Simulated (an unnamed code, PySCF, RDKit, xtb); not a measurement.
# CH5AlO2: from the formula to a structure, part 3 of 3

Only the formula CH5AlO2 is given. Aim: find the structure of lowest free energy at 298.15 K, then its properties.

xtb, the unnamed code and PySCF; isolated molecules. The steps go on from the part before.

## 13. Density, orbitals and dipole (PBE0/def2-TZVPD)

File input.yaml:

```yaml
crystal:
  periodic: [false, false, false]
  atoms:
    - {symbol: C, position_ang: [-0.648072, -0.627006, -1.160234]}
    - {symbol: Al, position_ang: [0.390807, -0.124878, 0.391341]}
    - {symbol: O, position_ang: [0.116973, 1.402060, 1.099893]}
    - {symbol: O, position_ang: [1.535125, -1.236541, 0.993518]}
    - {symbol: H, position_ang: [-0.023407, -1.112853, -1.927504]}
    - {symbol: H, position_ang: [-1.151169, 0.237844, -1.620313]}
    - {symbol: H, position_ang: [2.116327, -1.155139, 1.752232]}
    - {symbol: H, position_ang: [0.534656, 1.790718, 1.871133]}
    - {symbol: H, position_ang: [-1.430830, -1.355055, -0.885846]}
basis:
  gaussian:
    orbitals: def2-TZVPD
hamiltonian:
  xc: {name: PBE0}
output:
  forces: true
  orbitals: {seedname: orbitals}
```

Started as:

```bash
$ dft run input.yaml --threads 2 --pin off --max-ram 4350MiB --events-out events.jsonl --progress --plain --runs-dir runs
```

What it wrote (excerpt; [...] marks lines left out):

```text
Warning: RAYON_NUM_THREADS=2 ignored (pool sized by the plan → 2); use --threads N
Functional definition: PBE0
  name "PBE0"
[...]
1091 factors; their error is unknown
[...]
mean field -11806.65122850 eV, -433.8864298118 hartree, gradient 7.3e-5 eV, S^2 0.000000; 0 other end points of the search recorded, 0 dependent functions left out
[...]
reference -11806.65127125 eV, -433.8864313827 hartree; 20, 20 occupied and 185, 185 virtual orbitals, 1091 factors
[...]
Atom 4 at    -0.023407    -1.112853    -1.927504 Å, force    -0.154188     0.136901     0.218347 eV/Å
Atom 5 at    -1.151169     0.237844    -1.620313 Å, force     0.151493    -0.225281     0.142531 eV/Å
Atom 6 at     2.116327    -1.155139     1.752232 Å, force    -0.201772     0.046762    -0.212892 eV/Å
Atom 7 at     0.534656     1.790718     1.871133 Å, force    -0.081911    -0.178499    -0.222562 eV/Å
Atom 8 at    -1.430830    -1.355055    -0.885846 Å, force     0.209012     0.193108    -0.064298 eV/Å
Dipole moment:     0.164836     0.075353     0.256566 e Å
```

It took 5.4 s on 2 threads of Arm Neoverse V1, shared host.

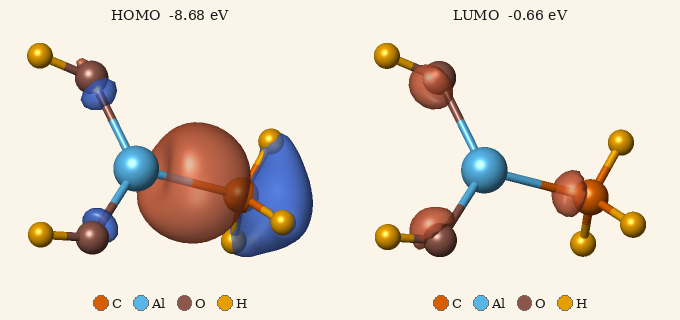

Frontier orbitals of this run, surfaces at ±0.2 Å^-3/2.

## 14. Frequencies after a tight-binding relaxation (GFN2-xTB)

File start.xyz:

```xyz
9
c659
C     -0.648072    -0.627006    -1.160234
Al     0.390807    -0.124878     0.391341
O      0.116973     1.402060     1.099893
O      1.535125    -1.236541     0.993518
H     -0.023407    -1.112853    -1.927504
H     -1.151169     0.237844    -1.620313
H      2.116327    -1.155139     1.752232
H      0.534656     1.790718     1.871133
H     -1.430830    -1.355055    -0.885846
```

Started as:

```bash
$ xtb start.xyz --gfn 2 --ohess tight
```

What it wrote (excerpt; [...] marks lines left out):

```text
[...]
         ::                     SUMMARY                     ::
         :::::::::::::::::::::::::::::::::::::::::::::::::::::
         :: total energy             -14.006342734077 Eh    ::
         :: gradient norm              0.000580763078 Eh/a0 ::
         :: HOMO-LUMO gap              4.743299127294 eV    ::
         ::.................................................::
         :: SCC energy               -14.140715680682 Eh    ::
         :: -> isotropic ES            0.086933078181 Eh    ::
         :: -> anisotropic ES          0.005808089152 Eh    ::
         :: -> anisotropic XC         -0.002357703731 Eh    ::
         :: -> dispersion             -0.003217421152 Eh    ::
         :: repulsion energy           0.134372946605 Eh    ::
         :: add. restraining           0.000000000000 Eh    ::
         :: total charge               0.000000000000 e     ::
         :::::::::::::::::::::::::::::::::::::::::::::::::::::
[...]
          | TOTAL ENERGY              -14.006342734076 Eh   |
          | TOTAL ENTHALPY            -13.937674984607 Eh   |
          | TOTAL FREE ENERGY         -13.976914903438 Eh   |
          | GRADIENT NORM               0.000580745435 Eh/α |
[...]
```

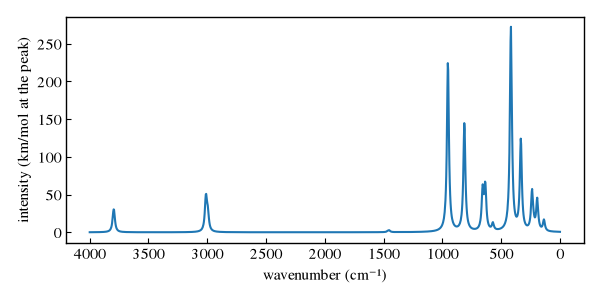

Harmonic infrared spectrum, unscaled, lines broadened by 10 cm⁻¹.

## 15. Electronic excitations (TD-B3LYP/def2-SVPD)

An in-house driver calls PySCF's response routines at TD-B3LYP/def2-SVPD; it has no typed input.

What it wrote:

```text
coarse grid: 7984 points
cycle   1  E = -433.6093709912  dE =  2.249e-01  |g| = 1.132e+00  |ddm| = 3.492e+00
cycle   2  E = -432.9840423108  dE =  6.253e-01  |g| = 2.073e+00  |ddm| = 3.274e+00
cycle   3  E = -433.8589293109  dE = -8.749e-01  |g| = 1.464e-01  |ddm| = 2.126e+00
cycle   4  E = -433.8626051280  dE = -3.676e-03  |g| = 8.045e-02  |ddm| = 2.602e-01
cycle   5  E = -433.8643279775  dE = -1.723e-03  |g| = 5.301e-03  |ddm| = 9.555e-02
cycle   6  E = -433.8643335382  dE = -5.561e-06  |g| = 1.169e-03  |ddm| = 6.806e-03
final grid: 72376 points
cycle   7  E = -433.9399415193  dE = -1.928e-05  |g| = 4.378e-03  |ddm| = 3.478e-02
cycle   8  E = -433.9399359455  dE =  5.574e-06  |g| = 6.636e-03  |ddm| = 1.175e-02
cycle   9  E = -433.9399461257  dE = -1.018e-05  |g| = 6.578e-04  |ddm| = 6.935e-03
cycle  10  E = -433.9399462050  dE = -7.925e-08  |g| = 1.957e-04  |ddm| = 8.844e-04
cycle  11  E = -433.9399462132  dE = -8.198e-09  |g| = 3.416e-05  |ddm| = 2.165e-04
cycle  12  E = -433.9399462133  dE = -1.626e-10  |g| = 2.072e-05  |ddm| = 5.333e-05
converged SCF energy = -433.9399462133

Static polarisability (au): isotropic 46.057, principal 39.948 46.120 52.102

Singlet excitations
state   eV       nm        f      main configurations
  1   6.7472    183.8   0.00002   H-1->L 0.98
  2   6.9064    179.5   0.12777   H->L 0.98
  3   6.9283    179.0   0.05325   H-2->L 0.95
  4   7.2782    170.4   0.06538   H-3->L 0.92
  5   7.7798    159.4   0.06598   H->L+1 0.90
  6   7.8116    158.7   0.00135   H-2->L+1 0.97
  7   7.9814    155.3   0.04855   H-4->L 0.88, H-2->L+3 0.09
  8   8.2148    150.9   0.06472   H-1->L+1 0.87

Triplet excitations (Tamm-Dancoff, eV): 6.3984 6.5092 6.6040
```

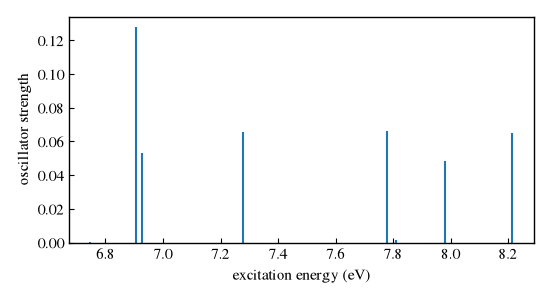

Vertical excitations as sticks.

The roots found:

```csv
excited state,energy (eV),strength
1,6.747,0.0000
2,6.906,0.1278
3,6.928,0.0532
4,7.278,0.0654
5,7.780,0.0660
6,7.812,0.0014
7,7.981,0.0486
8,8.215,0.0647
```

## 16. NMR shieldings (GIAO PBE0/pcSseg-1)

An in-house driver calls PySCF's response routines at GIAO PBE0/pcSseg-1; it has no typed input.

What it wrote:

```text
coarse grid: 7984 points
cycle   1  E = -433.4968501507  dE =  2.123e-01  |g| = 1.095e+00  |ddm| = 2.601e+00
cycle   2  E = -433.1890567452  dE =  3.078e-01  |g| = 1.677e+00  |ddm| = 1.601e+00
cycle   3  E = -433.7147411426  dE = -5.257e-01  |g| = 1.078e-01  |ddm| = 1.063e+00
cycle   4  E = -433.7168599295  dE = -2.119e-03  |g| = 4.885e-02  |ddm| = 1.066e-01
cycle   5  E = -433.7174611896  dE = -6.013e-04  |g| = 5.747e-03  |ddm| = 3.596e-02
cycle   6  E = -433.7174682644  dE = -7.075e-06  |g| = 1.124e-03  |ddm| = 5.624e-03
final grid: 72376 points
cycle   7  E = -433.7596758132  dE = -9.689e-06  |g| = 9.403e-03  |ddm| = 1.225e-02
cycle   8  E = -433.7596557454  dE =  2.007e-05  |g| = 1.400e-02  |ddm| = 1.338e-02
cycle   9  E = -433.7596930312  dE = -3.729e-05  |g| = 6.880e-04  |ddm| = 7.921e-03
cycle  10  E = -433.7596931285  dE = -9.726e-08  |g| = 1.467e-04  |ddm| = 5.187e-04
cycle  11  E = -433.7596931336  dE = -5.086e-09  |g| = 2.802e-05  |ddm| = 1.115e-04
cycle  12  E = -433.7596931337  dE = -6.946e-11  |g| = 1.926e-05  |ddm| = 2.508e-05
converged SCF energy = -433.7596931337

GIAO shielding tensors (ppm)
atom      isotropic    diamagn.    paramagn.     s11        s22        s33       span
  0 C      204.812     252.027     -47.215    198.401    204.067    211.968     13.567
  1 Al     427.553     796.367    -368.814    368.811    405.827    508.021    139.209
  2 O      298.517     389.116     -90.599    254.431    286.829    354.290     99.859
  3 O      300.288     388.981     -88.693    257.292    287.222    356.350     99.058
  4 H       31.707      29.397       2.310     26.867     28.587     39.666     12.798
  5 H       31.801      29.958       1.842     26.744     28.769     39.889     13.146
  6 H       29.780      31.063      -1.283     22.178     22.857     44.306     22.129
  7 H       29.752      31.196      -1.444     22.169     22.887     44.199     22.031
  8 H       31.617      29.530       2.088     27.032     28.392     39.428     12.396
```

Isotropic shieldings, averaged over atoms that the bond graph makes equivalent (absolute, not shifts):

```csv
atoms,shielding (ppm)
C1,204.8
Al2,427.6
"O3, O4",299.4
"H5, H6, H9",31.71
"H7, H8",29.77
```

## 17. The cation at the same geometry (PBE0/def2-TZVPD)

input.yaml, as its differences from that of step 13:

```diff
@@ -13,8 +13,5 @@
 basis:
-  gaussian:
-    orbitals: def2-TZVPD
-hamiltonian:
-  xc: {name: PBE0}
-output:
-  forces: true
-  orbitals: {seedname: orbitals}
+  gaussian: {orbitals: def2-TZVPD}
+hamiltonian: {xc: {name: PBE0}}
+total_charge: 1
+magnetization: {spin_polarized: true, initial_magnetization: 1}
```

Started as:

```bash
$ dft run input.yaml --threads 2 --pin off --max-ram 4350MiB --events-out events.jsonl --progress --plain --runs-dir runs
```

What it wrote (excerpt; [...] marks lines left out):

```text
Warning: RAYON_NUM_THREADS=2 ignored (pool sized by the plan → 2); use --threads N
Functional definition: PBE0
  name "PBE0"
[...]
1091 factors; their error is unknown
[...]
mean field -11795.76084754 eV, -433.4862156932 hartree, gradient 9.5e-6 eV, S^2 0.761479; 6 other end points of the search recorded, 0 dependent functions left out
reference -11795.76088532 eV, -433.4862170815 hartree; 20, 19 occupied and 185, 186 virtual orbitals, 1091 factors
Total energy: -11795.76088532 eV, -433.4862170815 hartree
```

Wall time 28 s (2 threads of Arm Neoverse V1, shared host); peak memory 0.74 GiB.

Difference from the parent: 10.89 eV.

## 18. The anion at the same geometry (PBE0/def2-TZVPD)

input.yaml, as its differences from that of step 17:

```diff
@@ -14,4 +14,5 @@
   gaussian: {orbitals: def2-TZVPD}
-hamiltonian: {xc: {name: PBE0}}
-total_charge: 1
+total_charge: -1
 magnetization: {spin_polarized: true, initial_magnetization: 1}
+scf: {lower_state_search: "off"}
+hamiltonian: {xc: pbe0}
```

Started as:

```bash
$ dft run input.yaml --threads 2 --pin off --max-ram 4350MiB --events-out events.jsonl --progress --plain --runs-dir runs
```

What it wrote (excerpt; [...] marks lines left out):

```text
Warning: RAYON_NUM_THREADS=2 ignored (pool sized by the plan → 2); use --threads N
Functional definition: PBE0
  name "PBE0"
[...]
1091 factors; their error is unknown
[...]
mean field -11806.28392252 eV, -433.8729315660 hartree, gradient 3.1e-6 eV, S^2 0.750546; 0 other end points of the search recorded, 0 dependent functions left out
reference -11806.28396324 eV, -433.8729330623 hartree; 21, 20 occupied and 184, 185 virtual orbitals, 1091 factors
Total energy: -11806.28396324 eV, -433.8729330623 hartree
Checks for a lower state left out: stability, starts, cluster_reference, orbital_swaps, neighbouring_geometries, increment
```

It took 5.4 s on 2 threads of Arm Neoverse V1, shared host.

Parent less the species with the added electron: -0.37 eV. The extra electron isn't bound at this geometry, so the number measures the basis, not the molecule.

## 19. The triplet at the same geometry (PBE0/def2-TZVPD)

input.yaml, as its differences from that of step 18:

```diff
@@ -13,6 +13,8 @@
 basis:
-  gaussian: {orbitals: def2-TZVPD}
-total_charge: -1
-magnetization: {spin_polarized: true, initial_magnetization: 1}
-scf: {lower_state_search: "off"}
-hamiltonian: {xc: pbe0}
+  gaussian:
+    orbitals: def2-TZVPD
+hamiltonian:
+  xc: pbe0
+magnetization:
+  spin_polarized: true
+  initial_magnetization: 2
```

Started as:

```bash
$ dft run input.yaml --threads 2 --pin off --max-ram 4350MiB --events-out events.jsonl --progress --plain --runs-dir runs
```

What it wrote (excerpt; [...] marks lines left out):

```text
Warning: RAYON_NUM_THREADS=2 ignored (pool sized by the plan → 2); use --threads N
Functional definition: PBE0
  name "PBE0"
[...]
1091 factors; their error is unknown
[...]
mean field -11800.04761713 eV, -433.6437515698 hartree, gradient 7.5e-6 eV, S^2 2.007525; 6 other end points of the search recorded, 0 dependent functions left out
reference -11800.04766853 eV, -433.6437534590 hartree; 21, 19 occupied and 184, 186 virtual orbitals, 1091 factors
Total energy: -11800.04766853 eV, -433.6437534590 hartree
```

It took 33 s on 2 threads of Arm Neoverse V1, shared host; peak memory 0.74 GiB.

It lies 6.60 eV above the singlet.

## 20. Stability of the closed-shell solution (PBE0/def2-SVP)

File input.py:

```python
from pyscf import gto, dft

system = gto.M(
    atom='''
C   -0.648072  -0.627006  -1.160234
Al   0.390807  -0.124878   0.391341
O    0.116973   1.402060   1.099893
O    1.535125  -1.236541   0.993518
H   -0.023407  -1.112853  -1.927504
H   -1.151169   0.237844  -1.620313
H    2.116327  -1.155139   1.752232
H    0.534656   1.790718   1.871133
H   -1.430830  -1.355055  -0.885846
''',
    basis='def2-svp',
    verbose=3,
    max_memory=3100,
    spin=0,
)

mf = dft.RKS(system, xc='pbe0')
mf = mf.density_fit(auxbasis='def2-universal-jkfit')
mf.grids.level = 3
mf.max_cycle = 100
mf.kernel()
if not mf.converged:
    mf = mf.newton().run(mf.mo_coeff, mf.mo_occ)

e_tot = mf.e_tot
print('E = %.10f Eh' % e_tot)
mo_i, mo_e, stable_i, stable_e = mf.stability(internal=True, external=True, return_status=True)
print('stable: internal', stable_i, 'external', stable_e)
```

Started as:

```bash
$ OMP_NUM_THREADS=2 python input.py
```

What it wrote:

```text
converged SCF energy = -433.559762476488
E = -433.5597624765 Eh
<class 'pyscf.df.df_jk.DFRKS'> wavefunction is stable in the internal stability analysis
<class 'pyscf.df.df_jk.DFRKS'> wavefunction is stable in the real -> complex stability analysis
<class 'pyscf.df.df_jk.DFRKS'> wavefunction is stable in the RHF/RKS -> UHF/UKS stability analysis
stable: internal True external True
```

## 21. What came out

The summary covers parts 1 to 3.

| quantity | value |
| --- | --- |
| lowest structure found | [CH3][Al]([OH])[OH], singlet, C1 |
| next finalist | C[O][AlH][OH], singlet, 25.0 kcal/mol higher in G |
| share at equilibrium, among the finalists | 100.0 % |
| funnel | 24 starts, 15 minima at GFN2-xTB, 7 screening runs, 1 rescued, 3 relaxed, 3 ranked |
| harmonic wavenumbers, lowest and highest (r2SCAN-D4/def2-SVP) | 8 and 3959 cm⁻¹ |
| rotational constants, same geometry | 0.2089, 0.1865, 0.1004 cm⁻¹ |
| dipole moment (PBE0/def2-TZVPD) | 1.51 D |
| HOMO energy (PBE0/def2-TZVPD) | -8.68 eV |
| LUMO energy (PBE0/def2-TZVPD) | -0.66 eV |
| HOMO–LUMO gap (PBE0/def2-TZVPD) | 8.01 eV |
| lowest excitation (TD-B3LYP/def2-SVPD) | 6.75 eV (f = 0.000) |
| strongest of the states computed, same level | 6.91 eV (f = 0.128) |
| lowest triplet excitation, same level, Tamm-Dancoff | 6.40 eV |
| vertical ionisation energy | 10.89 eV |
| vertical electron affinity | -0.37 eV (unbound: the value depends on the basis) |
| vertical triplet less singlet | +6.60 eV |

In words: The lowest structure found is `[CH3][Al]([OH])[OH]`. The margin of 25.0 kcal/mol over the next finalist is beyond the usual error of the last level; it says nothing of structures that weren't ranked. r2SCAN-D4/def2-SVP, r2SCAN-D4/def2-SVP, relaxed, HF/def2-TZVP and MP2/def2-TZVP already put its bonding pattern lowest among the structures in one piece; GFN2-xTB favours the singlet C[O][AlH][OH]; HF/STO-3G favours the singlet C1[O][AlH2-][OH+]1. The search is not exhaustive (a finite list of starts, one conformer a finalist), so a lower isomer can't be ruled out. Patterns outside the rules of the enumeration were met only by chance.
